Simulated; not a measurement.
# SnAu5: one candidate structure

Where does SnAu5 go from the start given, CaCu5 type (P6/mmm, No. 191)?

Computed with an electronic-structure code (DFT PBE, scalar-relativistic, plane waves, PAW, unless a step's input says otherwise).

## (1) Starting point

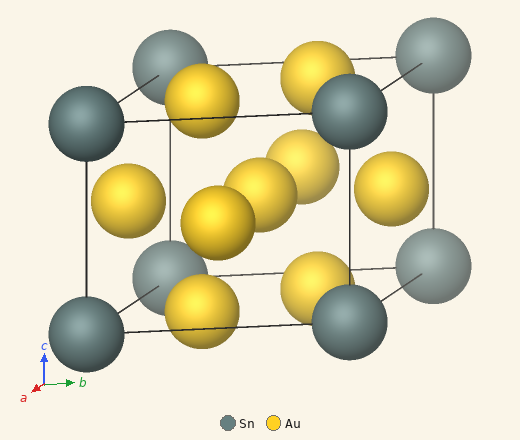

The starting structure, seen slightly off an axis (tin teal, gold amber). Atoms on the faces are drawn again on the opposite ones.

As a file:

```cif
data_structure
_symmetry_space_group_name_H-M 'P6/mmm'
_symmetry_Int_Tables_number 191
_cell_length_a 5.4265
_cell_length_b 5.4265
_cell_length_c 4.3583
_cell_angle_alpha 90.000
_cell_angle_beta 90.000
_cell_angle_gamma 120.000
_cell_volume 111.15
loop_
_atom_site_label
_atom_site_type_symbol
_atom_site_symmetry_multiplicity
_atom_site_Wyckoff_symbol
_atom_site_fract_x
_atom_site_fract_y
_atom_site_fract_z
_atom_site_occupancy
Sn1 Sn 1 a 0.00000 0.00000 0.00000 1
Au1 Au 2 c 0.33333 0.66667 0.00000 1
Au2 Au 3 g 0.50000 0.00000 0.50000 1
```

## (2) A first look at the start

Contents of input.yaml:

```yaml
crystal:
  lattice:
    - [5.42652608, 0.0, 0.0]
    - [-2.71326304, 4.6995094396, 0.0]
    - [0.0, 0.0, 4.3583122847]
  atoms:
    - { symbol: Sn, position: [0.0, 0.0, 0.0] }
    - { symbol: Au, position: [0.3333333333, 0.6666666667, 0.0] }
    - { symbol: Au, position: [0.6666666667, 0.3333333333, 0.0] }
    - { symbol: Au, position: [0.5, 0.0, 0.5] }
    - { symbol: Au, position: [0.5, 0.5, 0.5] }
    - { symbol: Au, position: [0.0, 0.5, 0.5] }
basis:
  ecutwfc: 420
kpoints:
  mp_grid: { grid: [6, 6, 4] }
hamiltonian:
  xc: pbe
scf:
  occupations: { method: gaussian, width: 0.1 }
  lower_state_search: "off"
output:
  forces: true
  stress: true
  eigenvalues: true
```

The run is started by

```bash
$ dft run input.yaml --threads 1 --pin off --max-ram 2560MiB --backend cpu --events-out ev --progress --plain --runs-dir out
```

The program printed, cut to the lines that bear on the results:

```text
[...]
SCF converged after 8 iterations
Free energy (F): -71769.556844 eV
[...]
E sigma→0 (E₀):  -71769.551129 eV
Entropy (-TS):   -0.011431 eV (-1.905 meV/atom)
Fermi energy:    18.780893 eV
[...]
--- Forces (eV/Å), atoms counted from 1 ---
  atom   1  Sn     0.00000000    -0.00000000     0.00000000
  atom   2  Au     0.00000000     0.00000000    -0.00000000
  atom   3  Au    -0.00000000    -0.00000000     0.00000000
  atom   4  Au     0.00000000    -0.00000000    -0.00000000
  atom   5  Au     0.00000000     0.00000000    -0.00000000
  atom   6  Au     0.00000000     0.00000000     0.00000000
[...]
--- Stress (GPa, compression-positive) ---
       18.596659       0.000000       0.000000
        0.000000      18.596659       0.000000
        0.000000       0.000000      26.984183
  P = ⅓ Tr σ = 21.3925 GPa (213.925 kbar)
--- Band table (eV; the first three rows and the last of 21) ---
[...]
```

Wall time 8 s (1 thread of Intel Xeon Platinum 8175M at 2.50GHz (Skylake/Cascade Lake), shared host); peak memory 0.49 GiB.

Read-out: pressure 21.4 GPa, largest force 0.00 eV/Å, gap on this mesh none (metal). Stress or forces are large, so a loose relaxation on a coarse mesh comes first.

(Part 1 of 3 ends here.)
